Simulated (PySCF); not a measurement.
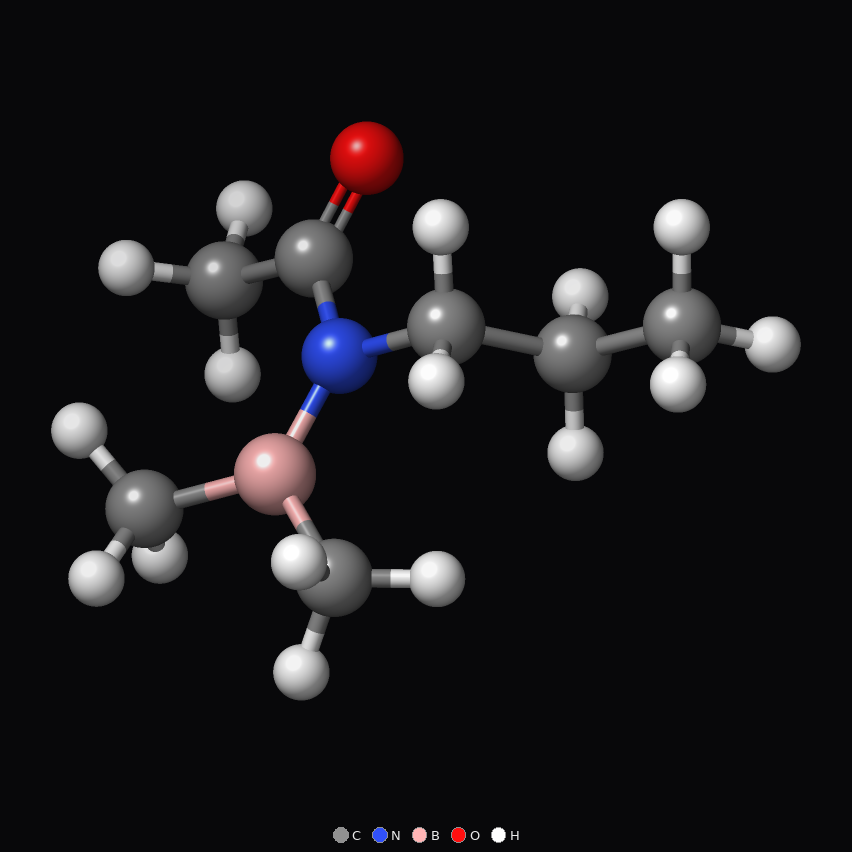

Computed geometry: PBE0-D3(BJ)/def2-SVP optimisation. No frequency run is at hand to confirm it as a minimum. Method: PBE0/pcSseg-1 in chloroform (IEF-PCM) (PySCF 2.14.0).

Q: What is the HOMO–LUMO gap?

A: 7.13 eV.

Q: What is the dipole moment?

A: 3.01 D.

Q: Estimate the HOMO energy (Kohn–Sham orbital).

A: −7.61 eV.

Run time: the PBE0/pcSseg-1 NMR shielding run behind this (26 atoms in its input) took 99 s of wall time on one thread (processor not recorded).
